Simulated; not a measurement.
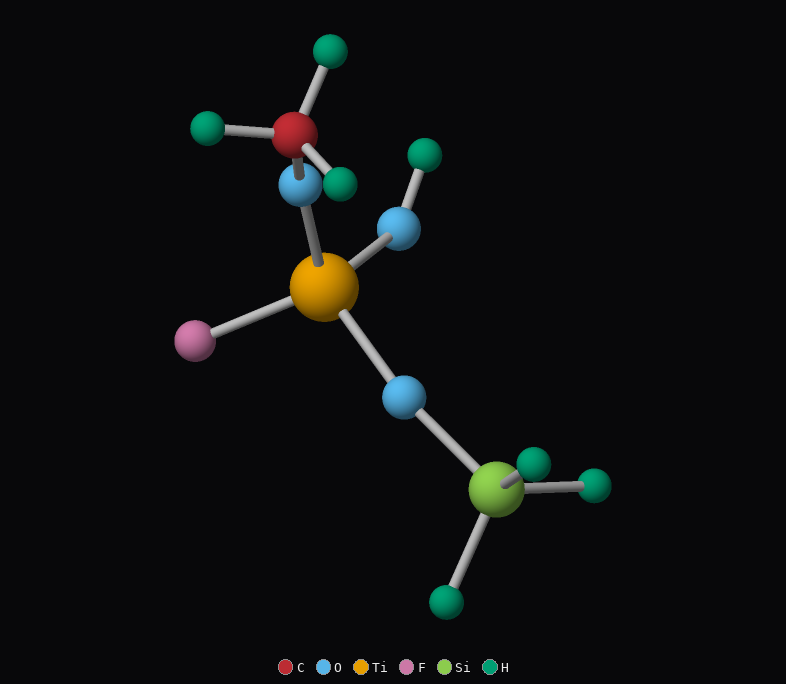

Charge 0, singlet. Sticks follow a distance rule. Harmonic vibrations computed with RKS PBE0-D4/def2-TZVP at a stationary point of the same level.

> Minimum or transition state?

A minimum: no imaginary frequency, and the lowest mode lies at 28 cm⁻¹.

> List the wavenumbers.

36 modes: 28, 29, 34, 44, 56, 57, 162, 197, 209, 210, 247, 268, 436, 487, 635, 720, 722, 736, 787, 953, 954, 966, 1060, 1170, 1173, 1229, 1475, 1485, 1487, 2219, 2225, 2231, 3025, 3100, 3104, 3938 cm⁻¹.

Cost: the PBE0-D4/def2-TZVP vibrational analysis behind this needed 87 s (wall time) on one NVIDIA H100 GPU, with 3 threads (processor not recorded). Shared GPU; development build.
